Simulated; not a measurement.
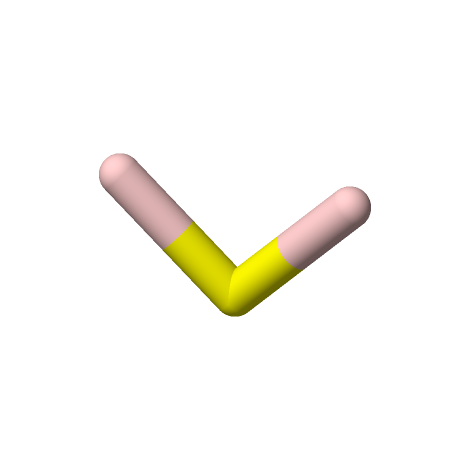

A stick model of a molecule. Colours: sulfur yellow, hydrogen pink.

> Which formula does it have?

H2S, 3 atoms: 2 hydrogen and 1 sulfur.

> Give the symmetry (Schoenflies symbol).

C2v.

More results for the same structure follow; atom numbers are the same in all pictures, views and colours differ. The geometry was computed by an optimisation with PBE0-D4/def2-TZVP.

## Geometry

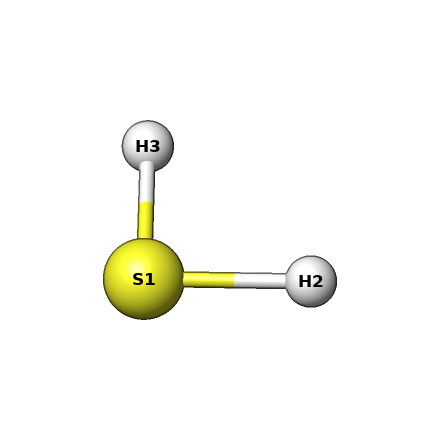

Numbered structure.

Give the bond lengths.

```csv
bond,length (Å)
S1–H2,1.341
S1–H3,1.341
```

## Dipole moment

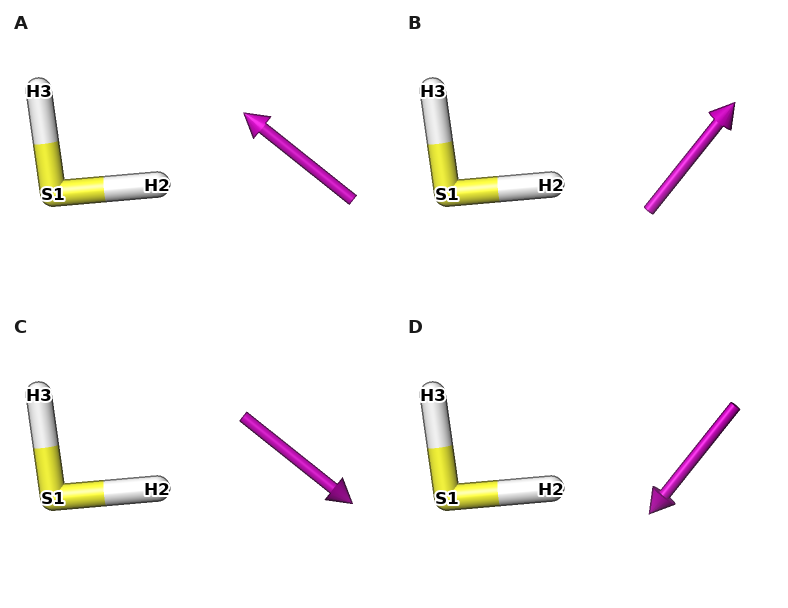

The same molecule four times, each with an arrow. Level of theory: RKS PBE0-D4/def2-TZVP.

> Which arrow points along the dipole moment, from the negative to the positive end?

B. The dipole moment is 1.16 D; it points from the side of S1 to the side of H2, H3 (the outermost atoms at the two ends).

## Electronic properties

Method: RKS PBE0-D4/def2-TZVPP.

Predict the main results.

- HOMO energy (Kohn–Sham orbital): −7.49 eV
- LUMO energy (Kohn–Sham orbital): 0.60 eV
- HOMO–LUMO gap: 8.09 eV

## Charges

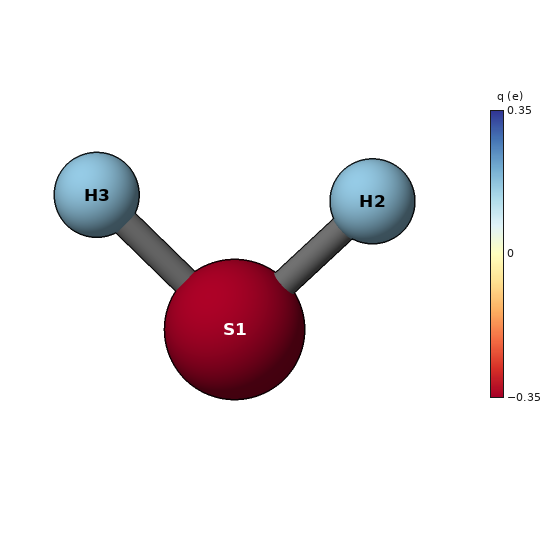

Atoms are coloured by their Mulliken charges. Level of theory: RKS PBE0-D4/def2-TZVP.

List the Mulliken charges.

```csv
atom,value (e)
S1,−0.35
H2,0.17
H3,0.17
```

Mulliken values depend strongly on the basis set and can even reverse the polarity of a bond.

Wall times with 3 atoms in the input: PBE0-D4/def2-TZVPP, 0.25 s; PBE0-D4/def2-TZVP relaxation, 0.8 s; PBE0-D4/def2-TZVP vibrational analysis, 1.4 s. They ran on 4 threads of Arm Neoverse V1. Launch command: `dft run in.yaml --threads 4 --pin off --events-out ev --progress --plain --max-ram 9574MiB`. The times give a sense of scale, and aren't a controlled comparison. The hosts were shared, and the program was a development build.
